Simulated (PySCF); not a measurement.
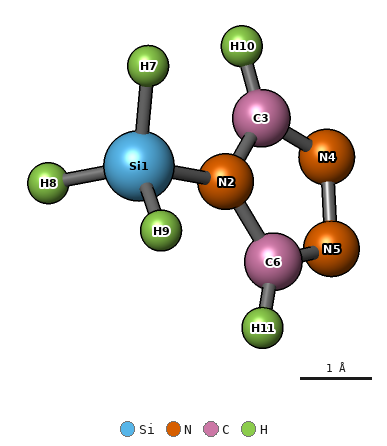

*The starting structure (ball-and-stick view, seen at a tilt; atoms are numbered from 1 in the order of the input).*

# Geometry relaxation, with input and output: C₂H₅N₃Si

C₂H₅N₃Si, SMILES [SiH3]n1cnnc1, computed with PBE0-D3(BJ)/def2-SVP geometry optimisation, gas phase (PySCF 2.14.0).

Input:
```
{"job": {"xc": "PBE0", "basis": "def2-SVP", "d3": "d3bj", "grid": 1, "shake": 0.01, "kind": "geom"}, "charge": 0, "multiplicity": 1}
Si    -1.615730     0.113720    -0.044980
N      0.106460    -0.007690     0.010870
C      1.045790     0.880010    -0.419290
N      2.291010     0.420990    -0.233780
N      2.134670    -0.811420     0.312640
C      0.872500    -1.041490     0.459180
H     -1.897420     1.564800     0.082580
H     -2.047560    -0.396630    -1.342930
H     -2.123530    -0.638290     1.101510
H      0.824430     1.833100    -0.823640
H      0.447500    -1.942920     0.882180
```

The first line tells a small driver script what to run in PySCF; the rest is the geometry in Å.

Machine: 1 CPU thread, shared host.

Command:
```bash
OMP_NUM_THREADS=1 python <driver script> task.json out
```

Log:
```
step   0  E = -532.28405325  max force = 0.042290
step   1  E = -532.28801399  max force = 0.010845
step   2  E = -532.28727251  max force = 0.016798
step   3  E = -532.28928067  max force = 0.005016
step   4  E = -532.28935123  max force = 0.002344
step   5  E = -532.28950673  max force = 0.001273
step   6  E = -532.28963492  max force = 0.001935
step   7  E = -532.28962027  max force = 0.003022
step   8  E = -532.28966467  max force = 0.000301
step   9  E = -532.28966577  max force = 0.000233
optimisation converged
```

Trajectory as extended XYZ (Å, eV, eV/Å), 10 frames, from step=0 to step=9:
```
11
Properties=species:S:1:pos:R:3:forces:R:3 step=0 energy=-14484.18685
Si   -1.6157    0.1137   -0.0450   -0.8092   0.6845  -0.0227
N     0.1065   -0.0077    0.0109    1.4503   0.1570   0.0405
C     1.0458    0.8800   -0.4193    2.1167  -0.8016   0.4254
N     2.2910    0.4210   -0.2338   -2.1746   0.2932  -0.2600
N     2.1347   -0.8114    0.3126    0.8545  -0.0491   0.1472
C     0.8725   -1.0415    0.4592   -0.1800  -0.6275   0.1813
H    -1.8974    1.5648    0.0826   -0.1660   0.0624  -0.0177
H    -2.0476   -0.3966   -1.3429   -0.3948  -0.2425  -0.4083
H    -2.1235   -0.6383    1.1015   -0.2663  -0.3128   0.2829
H     0.8244    1.8331   -0.8236   -0.3465   1.0897  -0.4827
H     0.4475   -1.9429    0.8822   -0.0841  -0.2533   0.1140
11
Properties=species:S:1:pos:R:3:forces:R:3 step=1 energy=-14484.29462
Si   -1.6004    0.2571    0.1755    0.0400  -0.0954  -0.0680
N     0.1722    0.0332    0.1313   -0.0493   0.1247   0.1816
C     1.0961    0.8348   -0.5004   -0.1996  -0.3449  -0.5577
N     2.2222    0.1994   -0.6724    0.1489   0.3549   0.5005
N     2.1065   -1.0142   -0.0688   -0.1863  -0.1387  -0.1124
C     0.8884   -1.1118    0.3888    0.0729   0.0977  -0.1953
H    -1.8596    1.7127    0.3031    0.0194   0.0429   0.0562
H    -2.1936   -0.2591   -1.0920    0.0293   0.0277   0.0271
H    -2.1206   -0.5305    1.3219    0.0219   0.0311   0.0718
H     0.8574    1.8321   -0.8804    0.0820  -0.1048   0.0734
H     0.4691   -1.9770    0.9017    0.0209   0.0049   0.0228
11
Properties=species:S:1:pos:R:3:forces:R:3 step=2 energy=-14484.27445
Si   -1.6083    0.2554    0.1808   -0.0047  -0.0019  -0.0429
N     0.1593    0.0303    0.0975    0.0325  -0.3411  -0.6892
C     1.0907    0.8052   -0.5528    0.1353   0.6816   0.6892
N     2.2691    0.2521   -0.5404   -0.2879  -0.3020  -0.8638
N     2.1146   -1.0031   -0.0391   -0.0031   0.0796   0.5786
C     0.8746   -1.1159    0.3466    0.0893  -0.1480   0.2624
H    -1.8498    1.7159    0.3155    0.0025  -0.0043   0.0253
H    -2.2367   -0.2640   -1.0654   -0.0118   0.0105   0.0063
H    -2.0908   -0.5141    1.3580    0.0296   0.0257   0.0187
H     0.8679    1.8013   -0.9352    0.0243   0.0387   0.0564
H     0.4471   -1.9868    0.8429   -0.0060  -0.0388  -0.0410
11
Properties=species:S:1:pos:R:3:forces:R:3 step=3 energy=-14484.32909
Si   -1.6075    0.2516    0.1702    0.0094   0.0197   0.0271
N     0.1594    0.0235    0.0890   -0.0456  -0.1211  -0.2579
C     1.0905    0.8176   -0.5386   -0.0127   0.0611   0.1249
N     2.2490    0.2281   -0.6012    0.0113  -0.0058   0.0240
N     2.1150   -0.9987   -0.0252   -0.0370  -0.0576  -0.0575
C     0.8766   -1.1175    0.3604    0.0867   0.0984   0.1503
H    -1.8437    1.7124    0.3129   -0.0036  -0.0037   0.0144
H    -2.2403   -0.2613   -1.0761   -0.0023   0.0054   0.0034
H    -2.0867   -0.5175    1.3488    0.0048   0.0160   0.0108
H     0.8719    1.8220   -0.9007   -0.0060  -0.0053  -0.0228
H     0.4535   -1.9837    0.8689   -0.0050  -0.0071  -0.0167
11
Properties=species:S:1:pos:R:3:forces:R:3 step=4 energy=-14484.33101
Si   -1.6097    0.2489    0.1656    0.0172   0.0380   0.0565
N     0.1565    0.0201    0.0748    0.0347  -0.0390  -0.0264
C     1.0940    0.8203   -0.5341   -0.0132  -0.0121  -0.0184
N     2.2509    0.2265   -0.5988    0.0106   0.0183  -0.0288
N     2.1126   -1.0053   -0.0341    0.0085   0.0805   0.1205
C     0.8787   -1.1127    0.3665   -0.0445  -0.0729  -0.0690
H    -1.8441    1.7096    0.3126   -0.0045   0.0008   0.0040
H    -2.2536   -0.2629   -1.0752    0.0059   0.0010   0.0011
H    -2.0797   -0.5159    1.3506    0.0001   0.0050   0.0044
H     0.8782    1.8256   -0.8953   -0.0031  -0.0072  -0.0192
H     0.4539   -1.9776    0.8757   -0.0116  -0.0124  -0.0248
11
Properties=species:S:1:pos:R:3:forces:R:3 step=5 energy=-14484.33524
Si   -1.6097    0.2497    0.1653    0.0104   0.0360   0.0626
N     0.1541    0.0119    0.0597   -0.0291  -0.0448  -0.0654
C     1.0922    0.8174   -0.5402    0.0062  -0.0246   0.0179
N     2.2550    0.2334   -0.5839    0.0248   0.0094   0.0097
N     2.1188   -0.9956   -0.0122    0.0297   0.0366   0.0171
C     0.8782   -1.1168    0.3618   -0.0264  -0.0010  -0.0055
H    -1.8358    1.7112    0.3182   -0.0013   0.0009  -0.0045
H    -2.2681   -0.2573   -1.0694    0.0007  -0.0024  -0.0019
H    -2.0714   -0.5106    1.3566   -0.0043  -0.0032  -0.0023
H     0.8735    1.8191   -0.9093   -0.0058  -0.0051  -0.0164
H     0.4510   -1.9860    0.8617   -0.0048  -0.0018  -0.0114
11
Properties=species:S:1:pos:R:3:forces:R:3 step=6 energy=-14484.33873
Si   -1.6123    0.2506    0.1657   -0.0027   0.0289   0.0432
N     0.1456   -0.0066    0.0213    0.0465  -0.0480  -0.0671
C     1.0913    0.8095   -0.5503    0.0127   0.0995  -0.0267
N     2.2664    0.2488   -0.5515   -0.0536  -0.0053   0.0625
N     2.1312   -0.9770    0.0275    0.0042  -0.0339  -0.0558
C     0.8789   -1.1208    0.3518   -0.0057  -0.0249   0.0750
H    -1.8197    1.7139    0.3287    0.0055  -0.0008  -0.0149
H    -2.3046   -0.2463   -1.0542   -0.0035  -0.0057  -0.0014
H    -2.0550   -0.5024    1.3690   -0.0028  -0.0133  -0.0120
H     0.8678    1.8040   -0.9358   -0.0062   0.0029  -0.0100
H     0.4483   -1.9971    0.8362    0.0057   0.0005   0.0071
11
Properties=species:S:1:pos:R:3:forces:R:3 step=7 energy=-14484.33833
Si   -1.6096    0.2520    0.1653   -0.0097  -0.0109   0.0286
N     0.1443   -0.0216    0.0031   -0.1554   0.0265  -0.0020
C     1.0841    0.8105   -0.5553    0.0476  -0.1321   0.0844
N     2.2636    0.2601   -0.5330    0.0674  -0.0284  -0.0276
N     2.1346   -0.9694    0.0404    0.0684   0.0257  -0.0264
C     0.8809   -1.1288    0.3512   -0.0032   0.1292  -0.0434
H    -1.8010    1.7174    0.3290    0.0041   0.0007  -0.0131
H    -2.3184   -0.2387   -1.0476   -0.0087  -0.0030  -0.0002
H    -2.0477   -0.4970    1.3725   -0.0087  -0.0109  -0.0082
H     0.8539    1.8008   -0.9480   -0.0027  -0.0066   0.0064
H     0.4528   -2.0089    0.8307    0.0009   0.0098   0.0013
11
Properties=species:S:1:pos:R:3:forces:R:3 step=8 energy=-14484.33954
Si   -1.6120    0.2506    0.1669   -0.0012   0.0055   0.0138
N     0.1440   -0.0140    0.0091   -0.0042  -0.0098  -0.0090
C     1.0887    0.8105   -0.5530    0.0144  -0.0044   0.0070
N     2.2661    0.2548   -0.5412    0.0040   0.0014   0.0018
N     2.1339   -0.9731    0.0336    0.0026   0.0110  -0.0155
C     0.8804   -1.1230    0.3509   -0.0132   0.0056   0.0110
H    -1.8105    1.7151    0.3283    0.0021   0.0004  -0.0069
H    -2.3149   -0.2436   -1.0483   -0.0032  -0.0024   0.0006
H    -2.0512   -0.5027    1.3711   -0.0009  -0.0062  -0.0047
H     0.8621    1.8025   -0.9431   -0.0013  -0.0017  -0.0002
H     0.4511   -2.0006    0.8339    0.0009   0.0006   0.0021
11
Properties=species:S:1:pos:R:3:forces:R:3 step=9 energy=-14484.33957
Si   -1.6121    0.2500    0.1675    0.0001   0.0039   0.0045
N     0.1438   -0.0143    0.0081    0.0007  -0.0001  -0.0012
C     1.0887    0.8107   -0.5530   -0.0067   0.0120  -0.0031
N     2.2664    0.2562   -0.5414   -0.0091  -0.0113   0.0068
N     2.1340   -0.9717    0.0329    0.0118  -0.0106   0.0027
C     0.8806   -1.1226    0.3510    0.0037   0.0096  -0.0052
H    -1.8102    1.7148    0.3274    0.0004  -0.0002  -0.0031
H    -2.3163   -0.2448   -1.0468   -0.0014  -0.0015   0.0009
H    -2.0507   -0.5041    1.3714    0.0004  -0.0028  -0.0017
H     0.8614    1.8025   -0.9432   -0.0021   0.0003  -0.0004
H     0.4520   -2.0002    0.8345    0.0022   0.0007  -0.0001
```

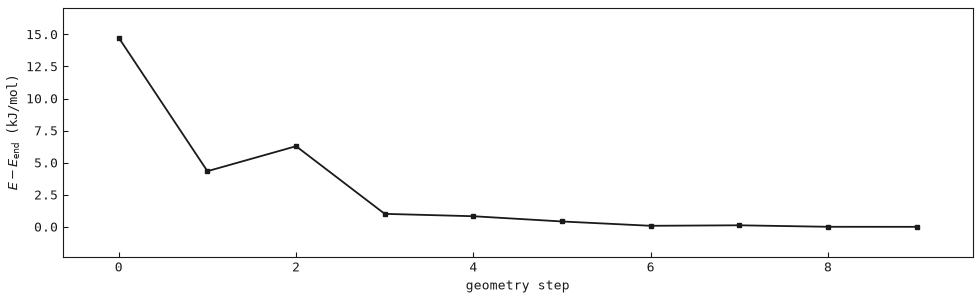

*Progress of the relaxation, step by step (steps are counted from 0).*

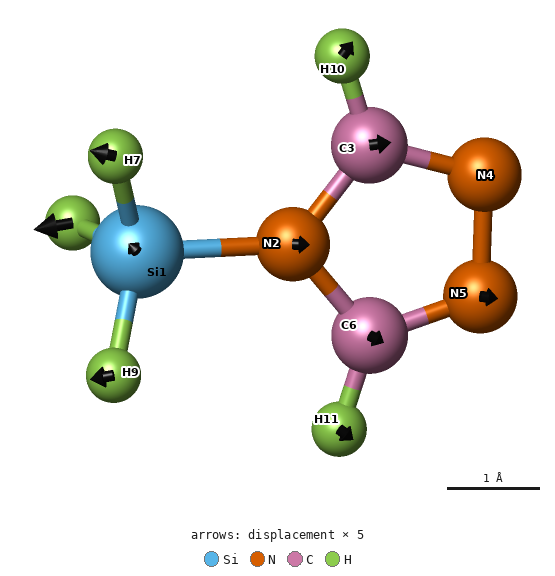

*The starting structure with the displacements as black arrows, magnified 5 times (ball-and-stick view, seen at a tilt). The two geometries are laid on each other by the best rigid fit.*

The energy falls by 14.7 kJ/mol in 9 geometry steps. Largest force component: 2.2 eV/Å at the start, 0.012 eV/Å at the end. The atom that moves furthest after the best rigid fit is H8 (0.087 Å). Largest moves by element: H 0.087 Å, C 0.048 Å, N 0.040 Å, Si 0.029 Å. Distances before and after: Si1–N2 1.727 → 1.783 Å, C3–N4 1.340 → 1.302 Å, C3–H10 1.059 → 1.090 Å, Si1–H8 1.460 → 1.488 Å. Among the angles that change: H8–Si1–H9 114.5° → 110.6°, N2–Si1–H8 107.4° → 110.1°, C3–N4–N5 105.1° → 107.4°. (Atoms are counted from 1 in the order of the input.)

Key numbers:

- outcome: converged
- total energy: −532.289666 hartree
- dipole moment: 5.67 D
- point group: Cs
- wall time: 52 s
- peak memory: 0.46 GiB

Hardware used: one thread of Arm Neoverse V1. The machine was shared with other jobs.
